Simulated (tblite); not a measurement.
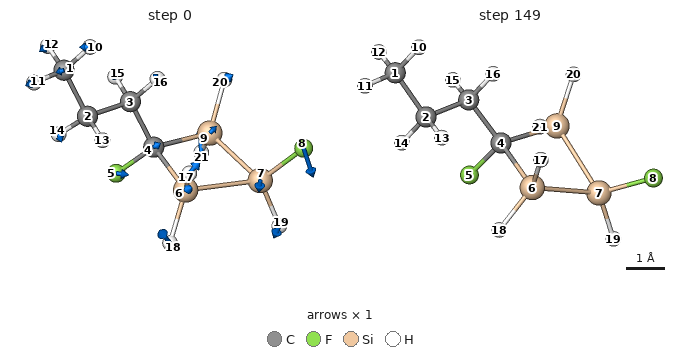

The structure of C₄H₁₂F₂Si₃ before (left) and after (right) a relaxation, at one scale. The blue arrows give the displacements, at their true length.

A ball-and-stick model, seen from a free direction.

All numbers below come from tblite, GFN2-xTB geometry optimisation, gas phase. 

Question: Summarise the run.

Answer: The energy falls by 100.5 kJ/mol in 149 geometry steps. The atom that moves furthest after the best rigid fit is F8 (0.98 Å). By element the largest moves are F 0.98 Å, H 0.81 Å, Si 0.42 Å, C 0.26 Å. Among the contacts that change: Si6–Si9 2.781 → 3.086 Å, Si7–Si9 2.221 → 2.337 Å, C4–Si6 1.852 → 1.965 Å, C4–Si9 1.866 → 1.967 Å. Among the angles between lasting bonds that change: F8–Si7–H19 114.5° → 98.8°, Si7–Si6–H18 109.4° → 123.2°, Si6–Si7–H19 114.4° → 124.4°. Groups turn about C4–Si6 by about 25°, C4–Si9 by about 20°. Cost: 1.7 s on 1 thread of Arm Neoverse V1, with other jobs on the host.
